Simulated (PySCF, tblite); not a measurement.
# C₂H₂F₂: bond homolysis

Wanted: bond homolysis for C₂H₂F₂ (`C=C(F)F`).

Programs: tblite 0.8.0 and PySCF 2.14.0, with routines of our own; each step states its level. All values are computed. Atoms count from 0.

## 1. The system as given

6 atoms, charge 0, multiplicity 1; geometry from: start built from the parent or by distance geometry.

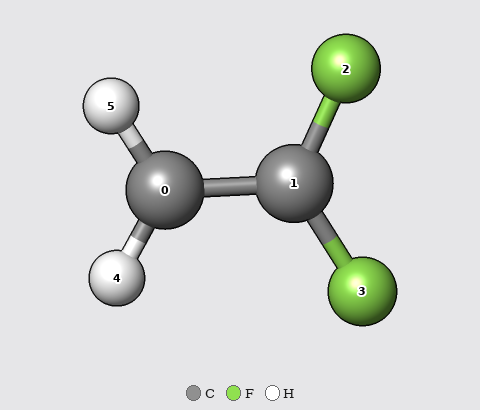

The starting geometry (carbon grey, fluorine green, hydrogen white).

## 2. Geometry optimisation with GFN2-xTB

Job settings and geometry (Å):

```
{"job": {"kind": "relax", "xc": "GFN2-xTB", "basis": "xTB"}, "charge": 0, "multiplicity": 1}
C      0.708700    -0.091000    -0.056600
C     -0.643400     0.093800     0.023800
F     -1.381300    -1.027700     0.114300
F     -1.160600     1.369900     0.057500
H      1.365300     0.745200    -0.095800
H      1.117600    -1.086100    -0.086400
```

On the command line:

```console
OMP_NUM_THREADS=1 python redox_run.py task.json out
```

One launch serves the whole session: the jobs run in the order shown.

Log:

```text
step      E/eV     max force
  0    -400.47895    3.323
  1    -400.62947    2.915
  2    -400.75592    1.145
  3    -400.83467    0.744
  4    -400.85316    0.432
  5    -400.86486    0.215
  6    -400.86624    0.153
  7    -400.86731    0.135
  8    -400.86825    0.118
  9    -400.86889    0.071
 10    -400.86908    0.033
 11    -400.86914    0.031
 12    -400.86922    0.035
 13    -400.86933    0.047
 14    -400.86942    0.038
 15    -400.86947    0.019
 16    -400.86949    0.013
 17    -400.86950    0.010
 18    -400.86950    0.006
```

The steps of the relaxation:

```tsv
step	energy from step 0 (eV)	largest force (eV/Å)
0	0.0000	3.3233
1	-0.1505	2.9153
2	-0.2770	1.1453
3	-0.3557	0.7442
4	-0.3742	0.4321
5	-0.3859	0.2152
6	-0.3873	0.1525
7	-0.3884	0.1350
8	-0.3893	0.1175
9	-0.3899	0.0715
10	-0.3901	0.0328
11	-0.3902	0.0313
12	-0.3903	0.0350
13	-0.3904	0.0472
14	-0.3905	0.0383
15	-0.3905	0.0188
16	-0.3905	0.0128
17	-0.3906	0.0105
18	-0.3906	0.0064
```

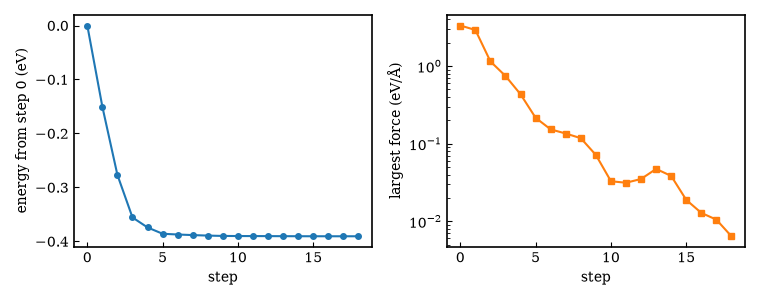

Energy and largest force along the relaxation.

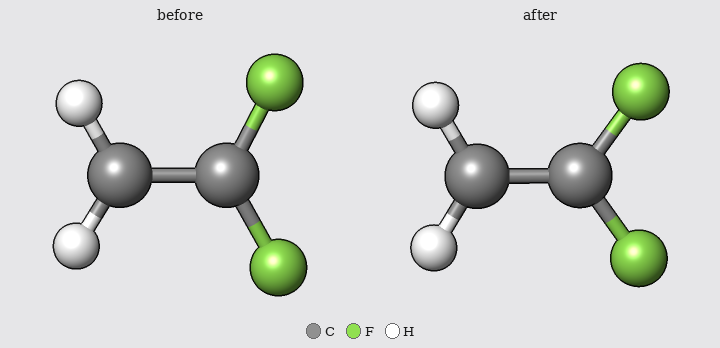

The geometry before (left) and after (right).

Close pairs (by a distance rule), those that changed most:

```tsv
bond	before (Å)	after (Å)	change (Å)
C0–C1	1.367	1.312	-0.055
C1–F3	1.377	1.326	-0.051
C1–F2	1.346	1.326	-0.019
C0–H4	1.064	1.072	+0.008
C0–H5	1.076	1.072	-0.004
```

The next job starts from the end point, and lists it.

## 3. Vibrational analysis with GFN2-xTB

Job settings and geometry (Å):

```
{"job": {"kind": "ir", "xc": "GFN2-xTB", "basis": "xTB"}, "charge": 0, "multiplicity": 1}
C      0.724629    -0.090670    -0.057545
C     -0.573983     0.073621     0.032749
F     -1.467747    -0.903451     0.103415
F     -1.199537     1.242179     0.067715
H      1.376849     0.758846    -0.111125
H      1.146034    -1.076546    -0.078359
```

Log:

```text
mode    cm-1     km/mol
  1     386.5      0.60
  2     474.3     14.17
  3     535.3     35.27
  4     714.5      0.00
  5     852.0     46.42
  6     917.0     98.31
  7     921.9     12.17
  8    1200.6    287.52
  9    1342.1      1.31
 10    1772.1    262.86
 11    3152.8      4.77
 12    3197.7      0.62
ZPE 92.513  H(298)-E 105.226  G(298)-E 25.484 kJ/mol  S 267.46 J/(mol K)
```

Which atoms move in the most intense modes:

```tsv
cm⁻¹	km/mol	atoms
474	14.2	F2 39 %, F3 39 %, C0 11 %
535	35.3	C1 81 %
852	46.4	H5 40 %, H4 40 %, C0 20 %
917	98.3	F2 30 %, F3 30 %, C0 26 %
922	12.2	H5 28 %, H4 27 %, C0 24 %
1201	287.5	C1 68 %, F3 10 %
1772	262.9	C1 59 %, C0 36 %
3153	4.8	H4 48 %, H5 48 %
```

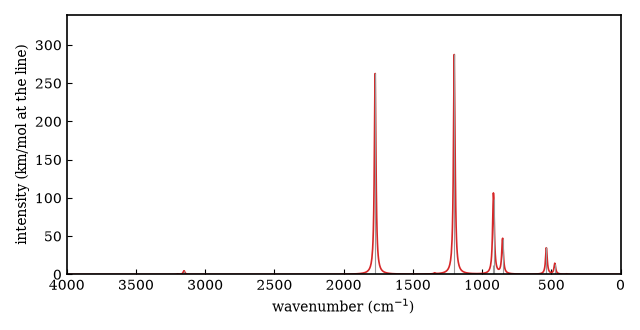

The infrared spectrum from these modes, unscaled. Lines are broadened to a width of 14 cm⁻¹ (Lorentzian).

## 4. Relaxing the molecule at PBE0-D3(BJ)/def2-SVP

The job, as its differences from that of step 3:

```diff
@@ -1,2 +1,2 @@
-{"job": {"kind": "ir", "xc": "GFN2-xTB", "basis": "xTB"}, "charge": 0, "multiplicity": 1}
+{"job": {"xc": "PBE0", "basis": "def2-SVP", "d3": "d3bj", "grid": 1, "kind": "geom"}, "charge": 0, "multiplicity": 1}
 C      0.724629    -0.090670    -0.057545
```

Log:

```text
step   0  E = -276.57616339  max force = 0.029748
step   1  E = -276.57362003  max force = 0.017218
step   2  E = -276.57601100  max force = 0.014686
step   3  E = -276.57670699  max force = 0.008202
step   4  E = -276.57709833  max force = 0.002275
step   5  E = -276.57712403  max force = 0.000548
step   6  E = -276.57712614  max force = 0.000129
optimisation converged
```

Wall time 7.5 s (1 thread of Arm Neoverse V1, shared host).

Step by step: (the energy doesn't fall at every step)

```tsv
step	energy from step 0 (eV)	largest force component (eV/Å)
0	0.0000	1.5297
1	0.0692	0.8854
2	0.0041	0.7552
3	-0.0148	0.4218
4	-0.0254	0.1170
5	-0.0261	0.0282
6	-0.0262	0.0066
```

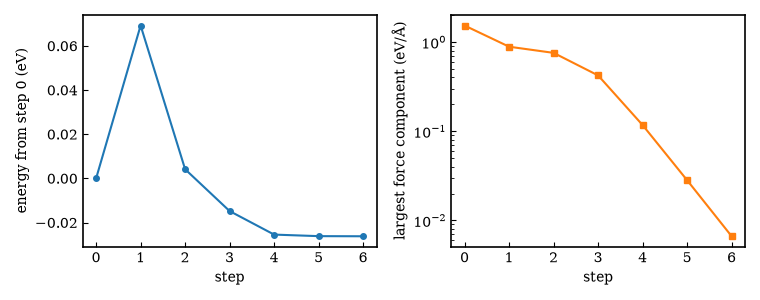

Energy and largest force along the relaxation.

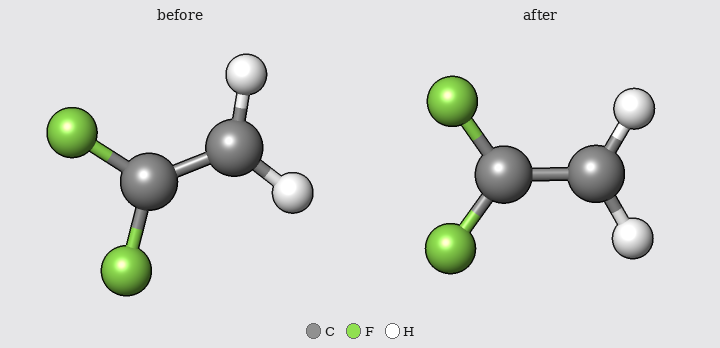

The geometry before (left) and after (right).

Distances of close pairs at the start and the end, largest changes first:

```tsv
bond	before (Å)	after (Å)	change (Å)
C0–H4	1.072	1.088	+0.016
C0–H5	1.072	1.088	+0.016
C1–F2	1.326	1.310	-0.016
C1–F3	1.326	1.311	-0.015
C0–C1	1.312	1.324	+0.012
```

The end geometry stands in the next job.

```tsv
at the end point	value
point group (found at 0.08 Å tolerance)	C2v
rotational constants (GHz, main isotopes)	11.087, 10.473, 5.386
dipole moment (D)	1.03
```

## 5. Harmonic vibrations (C2H2F2): PBE0-D3(BJ)/def2-SVP

Job settings and geometry (Å):

```
{"job": {"xc": "PBE0", "basis": "def2-SVP", "d3": "d3bj", "grid": 2, "kind": "hessian"}, "charge": 0, "multiplicity": 1}
C      0.641440    -0.352771    -0.050300
C     -0.515665     0.285766     0.027303
F     -1.691030    -0.291100     0.083247
F     -0.654008     1.588556     0.060130
H      1.568383     0.215830    -0.092157
H      0.656608    -1.440685    -0.071912
```

Log:

```text
coarse grid: 5584 points
cycle   1  E = -276.4568349141  dE =  5.646e-01  |g| = 6.694e-01  |ddm| = 2.514e+00
cycle   2  E = -276.3690920113  dE =  8.774e-02  |g| = 9.435e-01  |ddm| = 1.110e+00
cycle   3  E = -276.5400994533  dE = -1.710e-01  |g| = 7.113e-02  |ddm| = 6.972e-01
cycle   4  E = -276.5411605567  dE = -1.061e-03  |g| = 3.769e-02  |ddm| = 1.101e-01
cycle   5  E = -276.5414526157  dE = -2.921e-04  |g| = 7.623e-03  |ddm| = 3.374e-02
cycle   6  E = -276.5414656364  dE = -1.302e-05  |g| = 1.826e-03  |ddm| = 7.537e-03
cycle   7  E = -276.5414664460  dE = -8.095e-07  |g| = 1.460e-04  |ddm| = 1.458e-03
final grid: 56368 points
cycle   8  E = -276.5771327197  dE = -1.294e-05  |g| = 4.429e-03  |ddm| = 1.254e-02
cycle   9  E = -276.5771304066  dE =  2.313e-06  |g| = 5.819e-03  |ddm| = 7.541e-03
cycle  10  E = -276.5771370795  dE = -6.673e-06  |g| = 6.581e-04  |ddm| = 4.422e-03
cycle  11  E = -276.5771371665  dE = -8.697e-08  |g| = 1.197e-04  |ddm| = 6.968e-04
cycle  12  E = -276.5771371690  dE = -2.457e-09  |g| = 6.357e-05  |ddm| = 1.483e-04
cycle  13  E = -276.5771371700  dE = -9.966e-10  |g| = 6.322e-06  |ddm| = 5.708e-05
cycle  14  E = -276.5771371700  dE = -9.209e-12  |g| = 7.592e-07  |ddm| = 5.591e-06
converged SCF energy = -276.5771371700

mode    cm-1
  1     441.3
  2     567.5
  3     652.9
  4     721.6
  5     821.0
  6     955.2
  7     974.1
  8    1382.9
  9    1388.8
 10    1824.0
 11    3223.5
 12    3340.3
ZPE 97.455  H(298)-E 109.633  G(298)-E 30.763 kJ/mol  S 264.53 J/(mol K)
```

Wall time 23 s (1 thread of Arm Neoverse V1, shared host); peak memory 0.91 GiB.

Zero-point energy 97.45 kJ/mol (xTB gave 92.51).

## 6. Single point (C2H2F2): M06-2X/def2-TZVP

Geometry: PBE0-D3(BJ)/def2-SVP.

Job settings and geometry (Å):

```
{"job": {"kind": "sp", "xc": "M06-2X", "basis": "def2-TZVP", "grid": 3}, "charge": 0, "multiplicity": 1}
C      0.641440    -0.352771    -0.050300
C     -0.515665     0.285766     0.027303
F     -1.691030    -0.291100     0.083247
F     -0.654008     1.588556     0.060130
H      1.568383     0.215830    -0.092157
H      0.656608    -1.440685    -0.071912
```

Log:

```text
coarse grid: 25904 points
cycle   1  E = -277.0026217294  dE =  6.742e-01  |g| = 6.634e-01  |ddm| = 1.983e+00
cycle   2  E = -276.9794118193  dE =  2.321e-02  |g| = 7.864e-01  |ddm| = 7.160e-01
cycle   3  E = -277.0843017262  dE = -1.049e-01  |g| = 3.259e-02  |ddm| = 3.658e-01
cycle   4  E = -277.0845334705  dE = -2.317e-04  |g| = 2.252e-02  |ddm| = 4.140e-02
cycle   5  E = -277.0846357203  dE = -1.022e-04  |g| = 6.926e-03  |ddm| = 1.610e-02
cycle   6  E = -277.0846446659  dE = -8.946e-06  |g| = 1.297e-03  |ddm| = 5.114e-03
final grid: 76376 points
cycle   7  E = -277.0851634629  dE = -5.163e-06  |g| = 1.510e-03  |ddm| = 1.324e-02
cycle   8  E = -277.0851635711  dE = -1.082e-07  |g| = 1.453e-03  |ddm| = 2.113e-03
cycle   9  E = -277.0851640422  dE = -4.711e-07  |g| = 2.400e-04  |ddm| = 9.153e-04
cycle  10  E = -277.0851640551  dE = -1.293e-08  |g| = 1.127e-04  |ddm| = 2.309e-04
cycle  11  E = -277.0851640579  dE = -2.832e-09  |g| = 1.134e-05  |ddm| = 1.024e-04
converged SCF energy = -277.0851640579
```

It took 5.5 s on 1 thread of Arm Neoverse V1, shared host; peak memory 0.57 GiB.

## 7. Optimising the geometry with GFN2-xTB

This step treats C₂H₂F radical, labelled `C=[C]F` (the label fixes atoms and charge, not where charge and spin sit).

Job settings and geometry (Å):

```
{"job": {"kind": "relax", "xc": "GFN2-xTB", "basis": "xTB"}, "charge": 0, "multiplicity": 2}
C      0.657700    -0.358900    -0.055600
C     -0.526400     0.294400     0.004300
F     -0.636600     1.580900     0.063300
H      1.565900     0.230500    -0.112800
H      0.653400    -1.444500    -0.060600
```

Log:

```text
step      E/eV     max force
  0    -269.06768    3.758
  1    -269.12000    3.213
  2    -269.18822    0.524
  3    -269.19548    0.326
  4    -269.20582    0.317
  5    -269.21071    0.351
  6    -269.21673    0.262
  7    -269.21879    0.170
  8    -269.22054    0.176
  9    -269.22224    0.184
 10    -269.22381    0.177
 11    -269.22469    0.104
 12    -269.22502    0.048
 13    -269.22517    0.041
 14    -269.22527    0.027
 15    -269.22531    0.016
 16    -269.22532    0.010
```

Step by step:

```tsv
step	energy from step 0 (eV)	largest force (eV/Å)
0	0.0000	3.7583
1	-0.0523	3.2130
2	-0.1205	0.5245
3	-0.1278	0.3256
4	-0.1381	0.3167
5	-0.1430	0.3508
6	-0.1490	0.2624
7	-0.1511	0.1699
8	-0.1529	0.1762
9	-0.1546	0.1838
10	-0.1561	0.1771
11	-0.1570	0.1044
12	-0.1573	0.0478
13	-0.1575	0.0411
14	-0.1576	0.0270
15	-0.1576	0.0159
16	-0.1576	0.0097
```

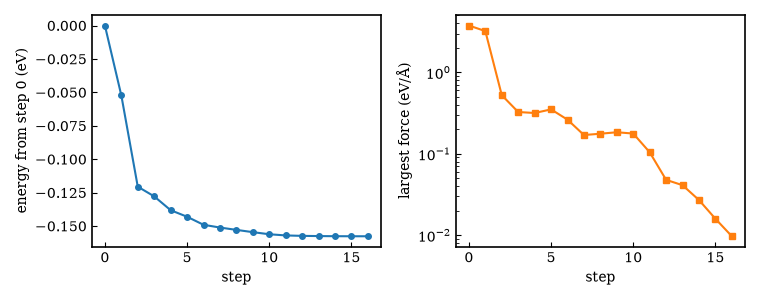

Energy and force, step by step.

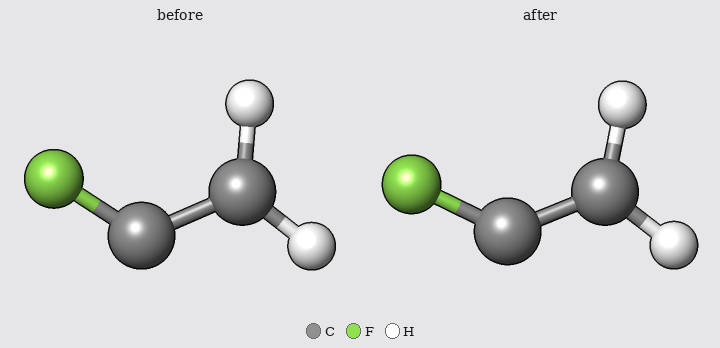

The geometry before (left) and after (right).

Close pairs (by a distance rule), those that changed most:

```tsv
bond	before (Å)	after (Å)	change (Å)
C0–C1	1.354	1.296	-0.057
C1–F2	1.293	1.319	+0.027
C0–H4	1.086	1.075	-0.011
C0–H3	1.084	1.090	+0.005
```

The end geometry stands in the next job.

## 8. Infrared spectrum with GFN2-xTB

Job settings and geometry (Å):

```
{"job": {"kind": "ir", "xc": "GFN2-xTB", "basis": "xTB"}, "charge": 0, "multiplicity": 2}
C      0.647637    -0.341521    -0.056175
C     -0.468523     0.312696     0.023956
F     -0.737725     1.603820     0.054624
H      1.621833     0.143426    -0.111906
H      0.650780    -1.416019    -0.071806
```

Log:

```text
mode    cm-1     km/mol
  1     377.9      1.08
  2     547.7     10.46
  3     839.3     36.83
  4     921.9     24.93
  5    1120.6    125.00
  6    1337.7      0.64
  7    1777.8    188.82
  8    2905.3      4.05
  9    3131.1      0.93
ZPE 77.514  H(298)-E 89.200  G(298)-E 12.361 kJ/mol  S 257.72 J/(mol K)
```

The strongest bands and the atoms that carry them (share of the mass-weighted mode):

```tsv
cm⁻¹	km/mol	atoms
378	1.1	C1 35 %, F2 24 %, H3 20 %, C0 12 %
548	10.5	H3 37 %, C1 27 %, H4 23 %
839	36.8	H4 59 %, H3 20 %, C0 20 %
922	24.9	H4 33 %, C0 27 %, H3 21 %, F2 18 %
1121	125.0	C1 44 %, F2 29 %, H3 14 %, C0 13 %
1778	188.8	C1 58 %, C0 38 %
2905	4.0	H3 93 %
3131	0.9	H4 92 %
```

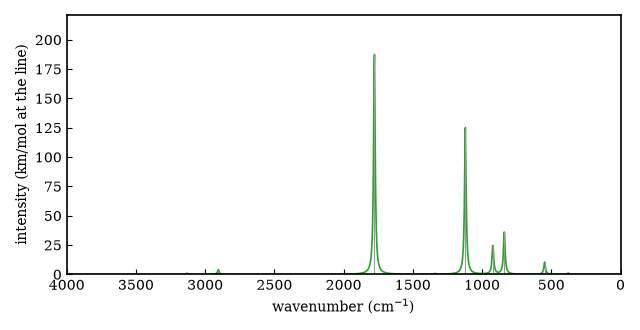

The infrared spectrum from these modes, unscaled. Lines are broadened to a width of 14 cm⁻¹ (Lorentzian).

## 9. Relaxing the molecule at PBE0-D3(BJ)/def2-SVP

This step treats C2H2F radical, labelled `C=[C]F` (the label fixes atoms and charge, not where charge and spin sit).

Job settings and geometry (Å):

```
{"job": {"xc": "PBE0", "basis": "def2-SVP", "d3": "d3bj", "grid": 1, "kind": "geom"}, "charge": 0, "multiplicity": 2}
C      0.647637    -0.341521    -0.056175
C     -0.468523     0.312696     0.023956
F     -0.737725     1.603820     0.054624
H      1.621833     0.143426    -0.111906
H      0.650780    -1.416019    -0.071806
```

Log:

```text
step   0  E = -176.81451715  max force = 0.029051
step   1  E = -176.81092283  max force = 0.017545
step   2  E = -176.81439178  max force = 0.013316
step   3  E = -176.81535461  max force = 0.008333
step   4  E = -176.81588667  max force = 0.001561
step   5  E = -176.81589357  max force = 0.000275
optimisation converged
```

Run time: 6.2 s. Hardware: 1 thread of Arm Neoverse V1, shared host.

Along the way: (the energy doesn't fall at every step)

```tsv
step	energy from step 0 (eV)	largest force component (eV/Å)
0	0.0000	1.4939
1	0.0978	0.9022
2	0.0034	0.6847
3	-0.0228	0.4285
4	-0.0373	0.0803
5	-0.0375	0.0141
```

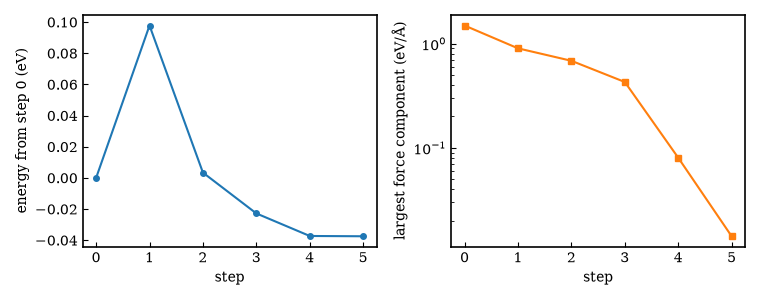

Energy and largest force along the relaxation.

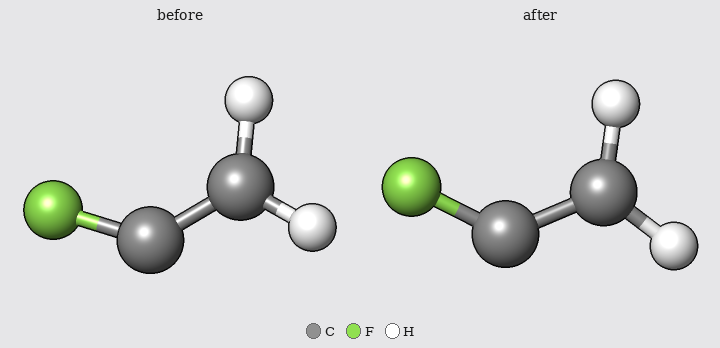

Before and after, at one scale.

Distances of close pairs at the start and the end, largest changes first:

```tsv
bond	before (Å)	after (Å)	change (Å)
C0–C1	1.296	1.318	+0.022
C1–F2	1.319	1.298	-0.021
C0–H4	1.075	1.091	+0.016
C0–H3	1.090	1.097	+0.007
```

The end geometry stands in the next job.

```tsv
at the end point	value
point group (found at 0.08 Å tolerance)	Cs
rotational constants (GHz, main isotopes)	116.2, 10.246, 9.415
dipole moment (D)	0.87
⟨S²⟩	0.765
```

## 10. Harmonic vibrations (C₂H₂F radical): PBE0-D3(BJ)/def2-SVP

Job settings and geometry (Å):

```
{"job": {"xc": "PBE0", "basis": "def2-SVP", "d3": "d3bj", "grid": 2, "kind": "hessian"}, "charge": 0, "multiplicity": 2}
C      0.597265    -0.334003    -0.242890
C     -0.442447     0.364932     0.166981
F     -0.507081     1.525879     0.744522
H      1.616249     0.051922    -0.115821
H      0.450042    -1.306681    -0.713813
```

Log:

```text
coarse grid: 4504 points
cycle   1  E = -176.7494520158  dE =  3.073e-01  |g| = 3.106e-01  |ddm| = 1.759e+00
cycle   2  E = -176.7095593135  dE =  3.989e-02  |g| = 4.330e-01  |ddm| = 5.672e-01
cycle   3  E = -176.7900836104  dE = -8.052e-02  |g| = 4.665e-02  |ddm| = 3.460e-01
cycle   4  E = -176.7913396395  dE = -1.256e-03  |g| = 2.088e-02  |ddm| = 8.114e-02
cycle   5  E = -176.7915811451  dE = -2.415e-04  |g| = 9.486e-03  |ddm| = 2.664e-02
cycle   6  E = -176.7916619660  dE = -8.082e-05  |g| = 3.991e-03  |ddm| = 1.394e-02
cycle   7  E = -176.7916960867  dE = -3.412e-05  |g| = 1.981e-03  |ddm| = 9.152e-03
cycle   8  E = -176.7917180144  dE = -2.193e-05  |g| = 5.894e-04  |ddm| = 1.226e-02
cycle   9  E = -176.7917197904  dE = -1.776e-06  |g| = 1.433e-04  |ddm| = 3.916e-03
final grid: 44768 points
cycle  10  E = -176.8159006202  dE = -8.570e-06  |g| = 2.540e-03  |ddm| = 6.217e-03
cycle  11  E = -176.8158988438  dE =  1.776e-06  |g| = 3.367e-03  |ddm| = 4.592e-03
cycle  12  E = -176.8159037840  dE = -4.940e-06  |g| = 5.472e-04  |ddm| = 2.920e-03
cycle  13  E = -176.8159039176  dE = -1.336e-07  |g| = 5.712e-05  |ddm| = 6.489e-04
cycle  14  E = -176.8159039187  dE = -1.098e-09  |g| = 5.084e-05  |ddm| = 8.867e-05
cycle  15  E = -176.8159039200  dE = -1.265e-09  |g| = 8.461e-06  |ddm| = 4.871e-05
cycle  16  E = -176.8159039201  dE = -7.236e-11  |g| = 1.717e-06  |ddm| = 1.615e-05
converged SCF energy = -176.8159039201

mode    cm-1
  1     449.8
  2     639.8
  3     825.2
  4     942.7
  5    1190.4
  6    1372.0
  7    1767.6
  8    3148.6
  9    3283.1
ZPE 81.461  H(298)-E 92.816  G(298)-E 16.486 kJ/mol  S 256.01 J/(mol K)
```

Run time: 20 s. Hardware: 1 thread of Arm Neoverse V1, shared host; peak memory 0.76 GiB.

Zero-point energy 81.46 kJ/mol (xTB gave 77.51).

## 11. Single point (C2H2F radical): M06-2X/def2-TZVP

Geometry: PBE0-D3(BJ)/def2-SVP.

Job settings and geometry (Å):

```
{"job": {"kind": "sp", "xc": "M06-2X", "basis": "def2-TZVP", "grid": 3}, "charge": 0, "multiplicity": 2}
C      0.597265    -0.334003    -0.242890
C     -0.442447     0.364932     0.166981
F     -0.507081     1.525879     0.744522
H      1.616249     0.051922    -0.115821
H      0.450042    -1.306681    -0.713813
```

Log:

```text
coarse grid: 20608 points
cycle   1  E = -177.0975255247  dE =  3.834e-01  |g| = 3.043e-01  |ddm| = 1.345e+00
cycle   2  E = -177.0959564505  dE =  1.569e-03  |g| = 3.361e-01  |ddm| = 4.238e-01
cycle   3  E = -177.1386380426  dE = -4.268e-02  |g| = 3.738e-02  |ddm| = 1.794e-01
cycle   4  E = -177.1398032262  dE = -1.165e-03  |g| = 1.341e-02  |ddm| = 5.499e-02
cycle   5  E = -177.1400789040  dE = -2.757e-04  |g| = 8.719e-03  |ddm| = 2.419e-02
cycle   6  E = -177.1401539893  dE = -7.509e-05  |g| = 4.139e-03  |ddm| = 1.173e-02
cycle   7  E = -177.1401889132  dE = -3.492e-05  |g| = 1.383e-03  |ddm| = 9.410e-03
cycle   8  E = -177.1401952601  dE = -6.347e-06  |g| = 6.833e-04  |ddm| = 3.740e-03
final grid: 62120 points
cycle   9  E = -177.1406294350  dE = -4.792e-06  |g| = 9.737e-04  |ddm| = 5.482e-03
cycle  10  E = -177.1406300303  dE = -5.953e-07  |g| = 8.095e-04  |ddm| = 1.363e-03
cycle  11  E = -177.1406303391  dE = -3.088e-07  |g| = 2.651e-04  |ddm| = 4.863e-04
cycle  12  E = -177.1406305125  dE = -1.733e-07  |g| = 1.676e-04  |ddm| = 5.419e-04
cycle  13  E = -177.1406305871  dE = -7.466e-08  |g| = 6.144e-05  |ddm| = 4.022e-04
cycle  14  E = -177.1406306052  dE = -1.810e-08  |g| = 1.653e-05  |ddm| = 2.880e-04
cycle  15  E = -177.1406306056  dE = -3.409e-10  |g| = 1.140e-05  |ddm| = 3.259e-05
converged SCF energy = -177.1406306056
```

It took 8.1 s on 1 thread of Arm Neoverse V1, shared host.

[end of part 1 of 2]
